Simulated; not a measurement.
# BiBr3 (model cell, started as ReO3 type): phonon inputs changed

Wanted: the effect of changed and faulty phonon settings on BiBr3 (model cell, started as ReO3 type).

Calculated with an electronic-structure code; DFT PBEsol, scalar-relativistic, plane waves, PAW.

The structure was built from a prototype and need not be the compound's stable phase.

In doubt: the program warns that the response may not be converged on this k-mesh, which bears on the force constants and all frequencies.

## 1. Set-up

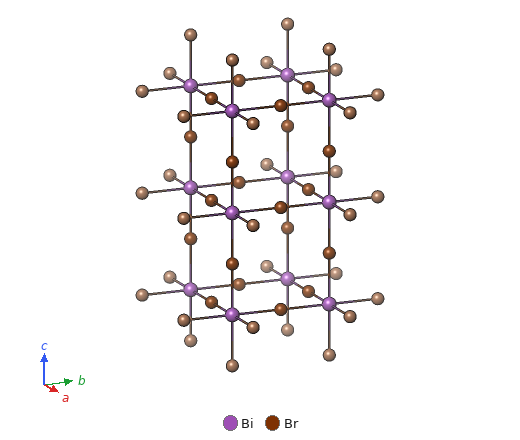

Start, viewed slightly off an axis; bismuth purple, bromine brown. 1×1×2 cells are drawn. Some periodic images of atoms are drawn too.

Structure file:

```cif
data_structure
_symmetry_space_group_name_H-M 'P 1'
_symmetry_Int_Tables_number 1
_cell_length_a 5.6510
_cell_length_b 5.6510
_cell_length_c 5.6510
_cell_angle_alpha 90.000
_cell_angle_beta 90.000
_cell_angle_gamma 90.000
_cell_volume 180.46
loop_
_atom_site_label
_atom_site_type_symbol
_atom_site_fract_x
_atom_site_fract_y
_atom_site_fract_z
_atom_site_occupancy
Bi1 Bi 0.00000 0.00000 0.00000 1
Br2 Br 0.50000 0.00000 0.00000 1
Br3 Br 0.00000 0.50000 0.00000 1
Br4 Br 0.00000 0.00000 0.50000 1
```

## 2. The dispersion

The cell comes from relaxations at this level that are not shown. The mesh has a single point along some directions, so zone-edge points there are not solved. Linear response on a 1×1×1 q mesh gives force constants as far as a supercell of that size would.

The input, input.yaml:

```yaml
crystal:
  lattice:
    - [5.6510425019, 0.0, 0.0]
    - [0.0, 5.6510425019, 0.0]
    - [0.0, 0.0, 5.6510425019]
  atoms:
    - { symbol: Bi, position: [0.0, 0.0, 0.0] }
    - { symbol: Br, position: [0.5, 0.0, 0.0] }
    - { symbol: Br, position: [0.0, 0.5, 0.0] }
    - { symbol: Br, position: [0.0, 0.0, 0.5] }
kpoints:
  mp_grid: { grid: [6, 6, 6] }
hamiltonian:
  xc: pbesol
scf:
  occupations: { method: fixed }
output:
  eigenvalues: true
phonons:
  method: dfpt
  dielectric: true
  rigid_motions: translations
  raman: true
  qmesh: [1, 1, 1]
  temperatures: { t_max: 1000, t_step: 50 }
  qpath:
    path:
      - [[0.0, 0.0, 0.0], [0.0, 0.5, 0.0], [0.5, 0.5, 0.0], [0.0, 0.0, 0.0], [0.5, 0.5, 0.5], [0.0, 0.5, 0.0]]
      - [[0.5, 0.5, 0.5], [0.5, 0.5, 0.0]]
    npoints: 10
```

Run with:

```bash
> dft run input.yaml --threads 4 --pin off --max-ram 7168MiB --backend cpu --events-out ev --progress --plain --runs-dir out
```

Numbers of over 12 decimals in the logs are rounded to 6 here.

What it wrote:

```text
Engine: dft, aarch64-unknown-linux-gnu
Pseudopotentials: kind: paw
Pseudopotential: Bi, paw, valence charge 15, recommended cutoff 420 eV (normal), Bi.paw
Pseudopotential: Br, paw, valence charge 7, recommended cutoff 420 eV (normal), Br.paw
Functional definition: PBEsol
  exchange = pbesol_x
  correlation = pbesol_c
Crystal: 4 atoms, lattice volume = 180.462 Å³
Basis set: ecut = 420 eV, 3575 PW (Γ), exchange–correlation on 80×80×80 points (8 copies of the dense FFT grid, shifted against one another)
Bands: 22, of which v1, the nominal top of the filled ones, is band 18 counted from 1 (17 counted from 0)
Symmetry: 48 space group operations
k-points: 80 of 216 (irreducible under 2 space group operations, time reversal used)
Non-local potential: Bi, projectors of the file, l = 0: 2, l = 1: 2, l = 2: 2, l = 3: 2
Non-local potential: Br, projectors of the file, l = 0: 2, l = 1: 2, l = 2: 2
PAW form: soft (Blöchl's): semilocal exchange-correlation on the pseudo side does not see the compensation charge
PAW frozen core: Bi, regenerated for the run's functional, and the local potential with it (the file was generated under x = pbe(κ = 0.804, μ = 0.219515), c = pbe(β = 0.066725))
PAW frozen core: Br, regenerated for the run's functional, and the local potential with it (the file was generated under x = pbe(κ = 0.804, μ = 0.219515), c = pbe(β = 0.066725))
PAW one-centre angular grid: Bi, 590 points (default); XC on 64 Gauss nodes
PAW one-centre angular grid: Br, 110 points (default); XC on 64 Gauss nodes
Initial density: superposition of atomic densities (neutral atoms: chi_scale 0, normalization atom), corrected by the library's trained network
Initial wavefunctions: pseudopotential atomic-orbital guess
Functional: x = pbesol(κ = 0.804, μ = 0.123457), c = pbesol(β = 0.046)
SCF iter   1: F=—  HF=-20453.763866 eV  |F-HF|=—  |Δ(HF+E_count)|=         —  Δρ=1.80e-3  dr2=7.94e-3  ethr=1.77e-3  ⟨swp⟩=5.1  Hψ=7764  notcnv=0  defer=133
preconditioner: auto → Resta (q_TF=auto, 2.086 Å⁻¹)  ε∞=3.2  [insulator: Δε(μ)=0.579 eV  Ē_g=9.600 eV  n_scr=26 (ndim 8)  ℏωp=14.1 eV  f_vac=0.265  ε∞_Penn≈3.2  vacuum switching on, ρ_ref=6.7e-3 e/Å³]
SCF iter   2: F=—  HF=-20453.766817 eV  |F-HF|=—  |Δ(HF+E_count)|=   2.95e-3  Δρ=9.28e-4  dr2=2.36e-3  ethr=2.21e-5  ⟨swp⟩=3.3  Hψ=4281  notcnv=0  defer=151
SCF iter   3: F=—  HF=-20453.768193 eV  |F-HF|=—  |Δ(HF+E_count)|=   1.38e-3  Δρ=2.44e-4  dr2=1.26e-4  ethr=6.56e-6  ⟨swp⟩=3.1  Hψ=3376  notcnv=0  defer=151
SCF iter   4: F=—  HF=-20453.768219 eV  |F-HF|=—  |Δ(HF+E_count)|=   2.57e-5  Δρ=6.81e-5  dr2=1.51e-5  ethr=3.49e-7  ⟨swp⟩=2.7  Hψ=2784  notcnv=0  defer=134
SCF iter   5: F=—  HF=-20453.768222 eV  |F-HF|=—  |Δ(HF+E_count)|=   3.68e-6  Δρ=2.15e-5  dr2=1.26e-6  ethr=4.21e-8  ⟨swp⟩=2.0  Hψ=2727  notcnv=0  defer=120
SCF iter   6: F=—  HF=-20453.768226 eV  |F-HF|=—  |Δ(HF+E_count)|=   3.19e-6  Δρ=5.55e-6  dr2=9.82e-8  ethr=3.49e-9  ⟨swp⟩=2.6  Hψ=3220  notcnv=0  defer=113
SCF iter   7: F=—  HF=-20453.768226 eV  |F-HF|=—  |Δ(HF+E_count)|=   7.46e-8  Δρ=1.70e-6  dr2=4.44e-9  ethr=2.73e-10  ⟨swp⟩=2.0  Hψ=3200  notcnv=0  defer=113
SCF iter   8: F=-20453.768226 eV  HF=-20453.768226 eV  |F-HF|=0.00e0  |Δ(HF+E_count)|=   1.85e-9  Δρ=2.02e-7  dr2=8.86e-11  ethr=1.00e-12  ⟨swp⟩=11.9  Hψ=15001  notcnv=0
SCF 1 converged in 8 iterations: F = -20453.768226 eV  dr2 = 8.86e-11
  greatest PAW one-centre occupation: 0.990 electrons in one spin orbital (limit 2), on the Bi atom at site 0 (counted from 0), in its partial waves of l = 2
DFPT response loops at Γ: preconditioner auto → none (the input reference at scf.mixing.eps_inf says where Resta's filter doesn't serve); β = 0.50; Broyden in place of MSR1
── the response to a field inside a basis, on 8×8×8 k-points: an SCF that follows is theirs, and a resumed run solves both again ──
Bands: 19, of which v1, the nominal top of the filled ones, is band 18 counted from 1 (17 counted from 0)
k-points: 20
Initial density: handed on by an earlier stage of this run
Initial wavefunctions: pseudopotential atomic-orbital guess (no wavefunctions were taken with the density)
Eigensolver: Dense (20 Hₖ)
SCF iter   1: F=—  HF=-20453.776725 eV  |F-HF|=—  |Δ(HF+E_count)|=         —  Δρ=2.91e-4  dr2=1.34e-4  ethr=1.00e-1
preconditioner: auto → Resta (q_TF=auto, 2.086 Å⁻¹)  ε∞=4.3  [insulator: Δε(μ)=0.692 eV  Ē_g=7.713 eV  n_scr=26 (ndim 8)  ℏωp=14.1 eV  f_vac=0.267  ε∞_Penn≈4.3]
SCF iter   2: F=—  HF=-20453.776693 eV  |F-HF|=—  |Δ(HF+E_count)|=   3.26e-5  Δρ=1.31e-4  dr2=2.16e-5  ethr=3.73e-7
SCF iter   3: F=—  HF=-20453.776687 eV  |F-HF|=—  |Δ(HF+E_count)|=   5.35e-6  Δρ=1.76e-5  dr2=3.93e-7  ethr=6.01e-8
SCF iter   4: F=—  HF=-20453.776687 eV  |F-HF|=—  |Δ(HF+E_count)|=   2.46e-8  Δρ=2.93e-6  dr2=1.46e-8  ethr=1.09e-9
SCF iter   5: F=—  HF=-20453.776687 eV  |F-HF|=—  |Δ(HF+E_count)|=   6.02e-9  Δρ=5.15e-7  dr2=9.21e-10  ethr=4.06e-11
SCF iter   6: F=-20453.776687 eV  HF=-20453.776687 eV  |F-HF|=5.09e-11  |Δ(HF+E_count)|=  2.36e-10  Δρ=1.39e-7  dr2=9.22e-11  ethr=2.56e-12
SCF 1 converged in 6 iterations: F = -20453.776687 eV  dr2 = 9.22e-11
DFPT response loops at Γ: mixed as the last ones told, above
DFPT response loops at Γ: mixed as the last ones told, above
WARN: field response: ε∞ stands inside a basis, on 8×8×8 points; the force constants stand on the 6×6×6 k-mesh, whose period is 8.03 times the interband length at k = (-0.5000, -0.5000, -0.5000), direct gap 0.594 eV, under 14: take them and everything formed from them as unconverged, and compare with a denser kpoints.mp_grid
SCF converged after 8 iterations
Free energy (F): -20453.768226 eV
Harris-Foulkes:  -20453.768226 eV  (|F-HF|=0.00e0)
Internal energy: -20453.768226 eV  (E = F + TS)
E sigma→0 (E₀):  -20453.768226 eV
Fermi energy:    0.988953 eV
--- Per-component energies (eV) ---
  E_band       = -337.864940
  E_kinetic    = 699.532239
  E_local      = -3439.800189  (includes V_loc(G=0)·N_el)
  E_nonlocal   = 776.893085
  E_hartree    = 1201.117895
  E_xc         = -933.745254
  E_vxc        = -453.894043  (∫ρ·V_xc dr)
  E_paw        = -17118.183414  (= ΣΔE_a)
  E_vpaw       = -322.831416  (= ΣTr[D̂ρ^β])
  E_aug_tail   = -0.000431  (compensation charges beyond the density's cutoff)
  E_ewald      = -1639.948720
  E_core_change = 0.366563  (= ΣΔE_core)
  E_smearing   = -0.000000  (= −TS)
  E_closure    = 0.000000  (closes the sum)
  Σ components = -20453.768226   (vs F -20453.768226, Δ=0.00e0)
--- Band table (eV; the first three rows and the last of 80) ---
  k-point 0: bands = [... 14 lower, -0.2852, -0.2682, -0.2682, -0.2682, 6.0402, 6.7556, 6.7556, 6.7556]
  k-point 1: bands = [... 14 lower, -0.3204, -0.2913, -0.2744, -0.2744, 5.6990, 6.2998, 6.5501, 6.5501]
  k-point 2: bands = [... 14 lower, -0.3782, -0.3367, -0.2714, -0.2714, 3.8239, 6.3407, 6.3407, 6.8858]
  k-point 79: bands = [... 14 lower, 0.3096, 0.3096, 0.3096, 0.9890, 1.5832, 1.5832, 1.5832, 7.2408]
--- Phonons (Γ-DFPT): 3 representative perturbations + reference, on 80 of 216 k-points (Σ response iterations 9) ---
  k mesh reduced under 2 symmetry operations, with k and −k counted as one. Each operation leaves every solved perturbation unchanged. A smaller set is not considered because the run solves the response to a homogeneous field
  ASR residual: 4.401e-4 → 0.000e0 eV/Å²; symmetrization residual: 2.053e-5 eV/Å²
  ASR residual per site (eV/Å²): 5.40e-5 4.40e-4 4.40e-4 4.40e-4
  Γ frequencies (cm⁻¹): -53.89 -53.89 -53.89 -14.08 -14.08 -14.08 0.00 0.00 0.00 49.46 49.46 49.46
  ε∞ (high-frequency dielectric tensor):
        8.325719    -0.000000     0.000000
       -0.000000     8.325719     0.000000
        0.000000     0.000000     8.325719
  softest optical mode at Γ: -53.89 cm⁻¹; the repairs (sum rule, projections) moved no ω² at Γ by more than (1.53 cm⁻¹)²
  Born effective charges Z* (e; rows j = field, columns β = displacement):
    site 0:
         7.78736    0.00000    0.00000
        -0.00000    7.78736    0.00000
         0.00000    0.00000    7.78736
    site 1:
        -7.05648   -0.00000    0.00000
         0.00000   -0.36544    0.00000
         0.00000    0.00000   -0.36544
    site 2:
        -0.36544   -0.00000   -0.00000
         0.00000   -7.05648    0.00000
         0.00000    0.00000   -0.36544
    site 3:
        -0.36544    0.00000    0.00000
        -0.00000   -0.36544    0.00000
         0.00000    0.00000   -7.05648
  Z* charge neutrality: 4.502e-4 e pre-enforcement
  solved inside a basis spanned on kpoints, on 8×8×8 k-points transformed towards the longest dipole: ε∞ is read to err by 4.0e-2, Z* by 8.0e-2 e (field_mesh: kpoints solves on kpoints); Z* is corrected for what the basis lacks
  Raman tensors (in the event stream and the table raman_tensors.tsv): an entry may err by 3.0e-2 Å², one of the second-order susceptibility by 4.1e-18 pm/V (basis, points and sum rule); their sum over the sites missed zero by 2.982e-19 Å² ahead of its enforcement
  optical modes at Γ without the LO–TO term, one row a degenerate level:
      ω (cm⁻¹)  modes    IR ((D/Å)²/amu)  static Raman (Å⁴/amu)  depolarisation
        -53.89      3            38.1628                 0.0000               —
        -14.08      3             0.0000                 0.0000               —
         49.46      3            25.2841                 0.0000               —
  optical modes at Γ + LO–TO along q̂ = [1.0000, 0.0000, 0.0000]:
      ω (cm⁻¹)  modes    IR ((D/Å)²/amu)  static Raman (Å⁴/amu)  depolarisation
        -53.89      2            25.4418                 0.0000               —
        -14.08      3             0.0000                 0.0000               —
          8.88      1             0.1692                 0.0000               —
         49.46      2            16.8561                 0.0000               —
        171.71      1            20.9798                 0.0000               —
  optical modes at Γ + LO–TO along q̂ = [0.0000, 1.0000, 0.0000]:
      ω (cm⁻¹)  modes    IR ((D/Å)²/amu)  static Raman (Å⁴/amu)  depolarisation
        -53.89      2            25.4418                 0.0000               —
        -14.08      3             0.0000                 0.0000               —
          8.88      1             0.1692                 0.0000               —
         49.46      2            16.8561                 0.0000               —
        171.71      1            20.9798                 0.0000               —
  optical modes at Γ + LO–TO along q̂ = [0.0000, 0.0000, 1.0000]:
      ω (cm⁻¹)  modes    IR ((D/Å)²/amu)  static Raman (Å⁴/amu)  depolarisation
        -53.89      2            25.4418                 0.0000               —
        -14.08      3             0.0000                 0.0000               —
          8.88      1             0.1692                 0.0000               —
         49.46      2            16.8561                 0.0000               —
        171.71      1            20.9798                 0.0000               —
--- Phonons (arbitrary-q DFPT): 1 irreducible q on the 1×1×1 mesh ---
  q = [0.0000, 0.0000, 0.0000] (star 1, of the zone-centre solve; hermiticity 3.41e-5, symmetrization 4.85e-6): -53.89 -53.89 -53.89 -14.08 -14.08 -14.08 0.00 0.00 0.00 49.46 49.46 49.46
  sum rule: each row above includes the acoustic sum rule's correction from the zone centre's row sums; it moved no ω² by more than (1.22 cm⁻¹)²
  mesh force constants: q→R imaginary residual 0.00e0; ASR residual 4.401e-4 → 0.000e0 eV/Å²; symmetrization residual 4.441e-16 eV/Å²
  interpolated dispersion: 63 rows × 12 modes
  density of states and harmonic sums: on the 11×11×11 q-mesh, interpolated from the force constants of a 1×1×1 supercell (with the dipole–dipole term)
  largest difference from the sums on the solved wave vectors: F 4.30e-1 eV, S 5.61e-4 and C_V 1.31e-4 eV/K
  zero-point energy: 0.019642 eV/cell   skipped modes (ω ≤ 0): 417, of them read as no rigid motion or as one in doubt: 414 (7.477e0 modes/cell left out, lowest -123.28 cm⁻¹)   left out of the sums: 6.23e-1 of the cell's modes: C_V's classical limit lies that fraction below 3 k_B per atom; for a crystal, a wire or a layer, F and S can be off by more, and a phonons.interpolated_qmesh denser along its periods is the remedy for the sampling
```

The job ended after 7.8 min (4 threads of Arm Neoverse N1, shared host; peak memory 1.6 GiB).

This step gave:

```
gap on the k-mesh                                             : 0.5943 eV
volume per atom                                               : 45.12 Å³
sum-rule residual before enforcement                          : 4.40e-4 eV/Å²
miss of the charge sum rule                                   : 4.50e-4 e
estimated error of the dielectric tensor                      : 0.04045
estimated error of the Born charges                           : 0.07954 e
point group                                                   : m-3m
highest optical mode at the zone centre (no LO-TO term)       : 49.46 cm⁻¹
lowest optical zone-centre mode                               : -53.89 cm⁻¹
mean high-frequency dielectric constant                       : 8.326
largest Born charge (third of the trace)                      : 7.787 e
top of the zone-centre spectrum with the field                : 171.7 cm⁻¹
lowest mode on the q mesh (acoustic modes at Γ apart)         : -53.89 cm⁻¹
highest frequency at a solved wavevector (no LO-TO term at Γ) : 49.46 cm⁻¹
```

Frequencies (cm⁻¹) solved at each irreducible wavevector; negative means imaginary. Frequencies by wavevector, by row:

```csv
q in reciprocal lattice units,star,mode 1,mode 2,mode 3,mode 4,mode 10,mode 11,mode 12
0 0 0,1,-53.9,-53.9,-53.9,-14.1,49.5,49.5,49.5
```

Symmetry leaves 1 wavevectors to solve. The lowest mode among them, the acoustic zeros apart, lies at Γ and is imaginary, 53.9i cm⁻¹, so the energy falls along it.

The log warns of the k mesh: “the force constants stand on the 6×6×6 k-mesh, whose period is 8.03 times the interband length at k = (-0.5000, -0.5000, -0.5000), direct gap 0.594 eV, under 14: take them and everything formed from them as unconverged”.

(Continued in part 2 of 2.)

[Logs are printed without paths, hosts, clocks, repeated set-up lines and the standing remarks that a program may print on its own settings, such as how far it seeks lower states.]

[Hosts, paths, dates, database ids (printed as entryN), source tags and the programs' standing remarks are cut or masked in the printed files.]
